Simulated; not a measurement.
## Electronic structure of C4H11GaO (SMILES CCCC[O][GaH2]) in real space

Input file:

```
crystal:
  periodic: [false, false, false]
  atoms:
    - {symbol: C, position_ang: [0.931785, -2.875659, 0.720757]}
    - {symbol: C, position_ang: [0.662885, -1.757896, -0.273296]}
    - {symbol: C, position_ang: [0.650192, -0.375266, 0.361998]}
    - {symbol: C, position_ang: [0.314954, 0.739567, -0.614694]}
    - {symbol: Ga, position_ang: [-2.382875, 1.559396, -0.911104]}
    - {symbol: O, position_ang: [-0.942171, 0.546307, -1.203047]}
    - {symbol: H, position_ang: [0.162974, -2.901478, 1.510196]}
    - {symbol: H, position_ang: [0.936720, -3.861734, 0.231682]}
    - {symbol: H, position_ang: [1.906800, -2.747178, 1.218752]}
    - {symbol: H, position_ang: [-0.304314, -1.919166, -0.776216]}
    - {symbol: H, position_ang: [1.424223, -1.777630, -1.073574]}
    - {symbol: H, position_ang: [-0.084893, -0.353835, 1.188021]}
    - {symbol: H, position_ang: [1.632618, -0.157958, 0.818908]}
    - {symbol: H, position_ang: [1.077138, 0.760357, -1.417615]}
    - {symbol: H, position_ang: [0.379873, 1.715416, -0.091246]}
    - {symbol: H, position_ang: [-3.654570, 1.071102, -1.664706]}
    - {symbol: H, position_ang: [-2.173265, 2.787817, 0.038123]}
basis:
  gaussian:
    orbitals: def2-SVPD
hamiltonian:
  xc: pbe0
output: {forces: true, orbitals: {seedname: orbitals}}
```

Command:

```sh
dft run input.yaml --threads 4 --pin off --max-ram 7830MiB --events-out events.jsonl --progress --plain --runs-dir runs
```

Geometry: PBE0-D3(BJ)/def2-SVP.

Theory: isolated molecule in a Gaussian basis; Kohn-Sham density functional theory, functional PBE0.

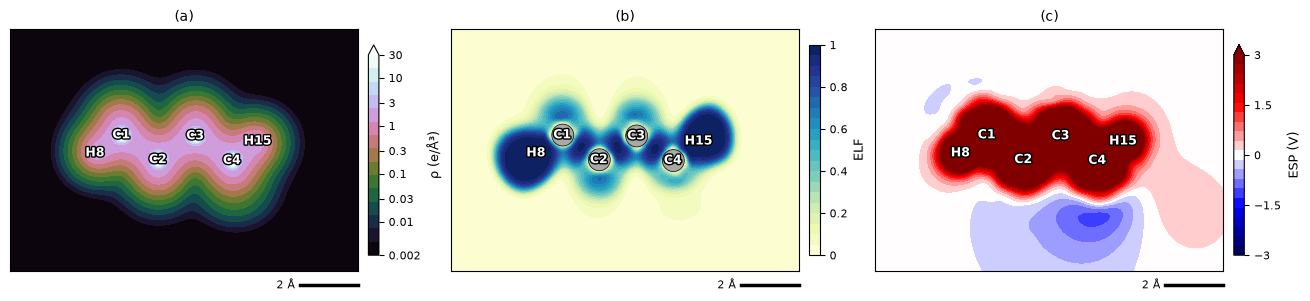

Figure 1. (a) total electron density; (b) electron localisation function; (c) molecular electrostatic potential on the plane of atoms C2, C3 and C4. Grey discs cover the atomic cores in the ELF map.

Question: Describe what can be read from this map.

Answer: Atoms in the plane: C and H. C–C (1.52 Å): the density is about 1.7 e/Å³ at the midpoint; the ELF peaks at about 0.95 between the atoms; a shared electron pair. C–H (1.10 Å): the density is about 1.9 e/Å³ at the midpoint; the ELF climbs to about 1 towards the hydrogen, as it does in any bond to H; a covalent bond by its length. In this plane, outside the dense part of the molecule, the potential is most negative (−1.1 V) near O6, which lies off the plane.

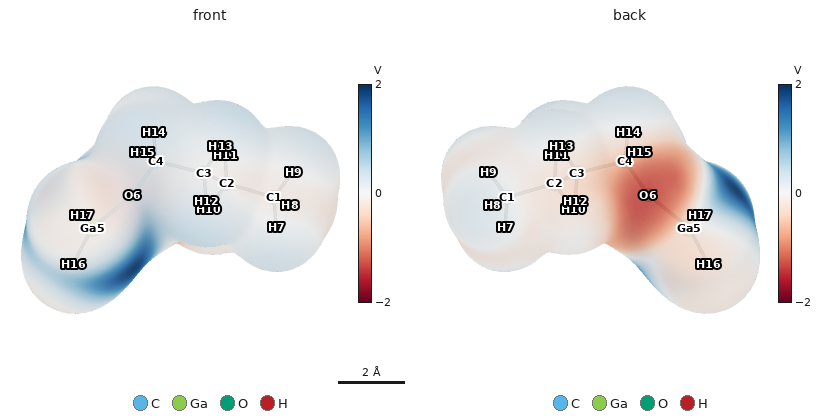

Figure 2. The electrostatic potential painted on the density surface at 0.001 e/bohr³, seen from the front and from behind; red is negative and blue positive.

Question: Which sites attract a positive test charge, and which a negative one?

Answer: A positive charge is drawn to the negative regions and a negative charge to the positive ones. The most negative region (about −1.3 V, or −30 kcal/mol for a unit charge) lies over O6, the most positive (about +1.9 V, or +44 kcal/mol for a unit charge) over Ga5. O6 is a likely acceptor of a hydrogen bond.

Question: What dipole moment does the calculation give?

Answer: Its dipole moment is 1.04 D.

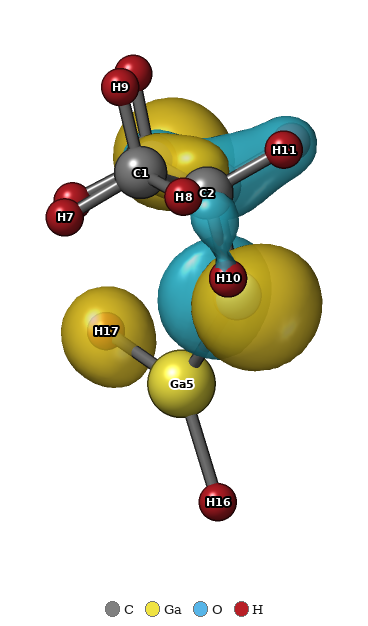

Figure 3. The HOMO−1 at ±0.15 Å⁻³ᐟ² (yellow and cyan are the two phases), seen at an oblique angle.

Question: Where does this orbital lie, and at what energy?

Answer: Its weight (Hirshfeld) is mainly on O6 (about 45 %), C4 (about 15 %), H15 (about 10 %), Ga5 (about 10 %) and H17 (about 5 %). Its energy is −7.93 eV.

Cost: the run behind this (17 atoms in its input) took 3.6 s (wall time) on 4 threads of Intel Xeon 6975P-C (Granite Rapids). The host was shared, and the program was a development build.
